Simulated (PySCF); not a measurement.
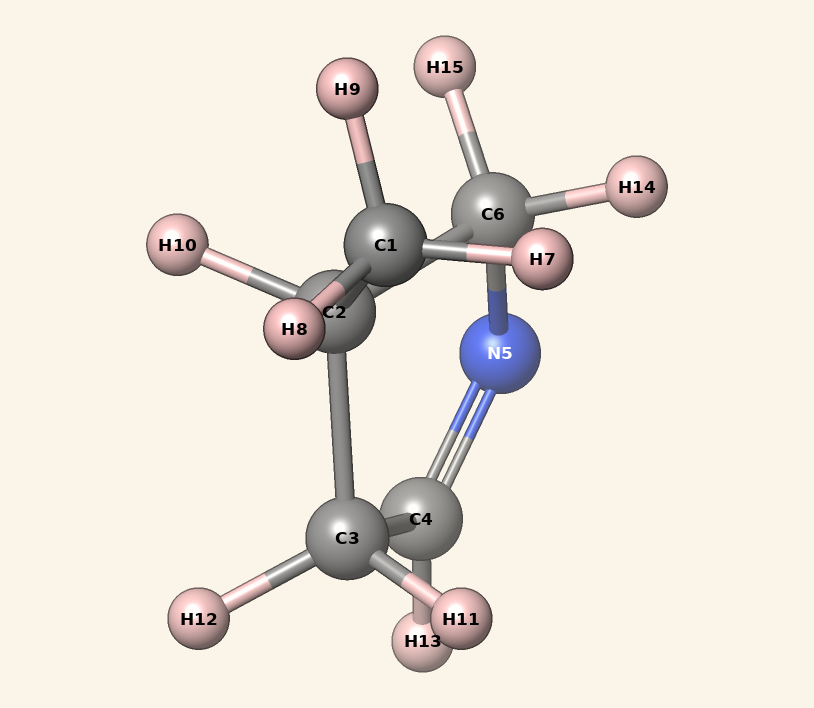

C4 lies behind C3. The molecule seen a little off the C3–C4 bond, C3 in front. Atoms fade into the background with distance from the viewer. Geometry: a frame of a GFN2-xTB molecular-dynamics simulation, not a minimum.

Question: What is the torsion angle C2–C3–C4–N5? The sign is positive where the front bond must turn clockwise to cover the back bond.

Answer: 18°, synperiplanar.

Time and hardware: the PBE0/pcSseg-1 NMR shielding run behind this (15 atoms in its input) needed 44 s of wall time on one thread (processor not recorded).
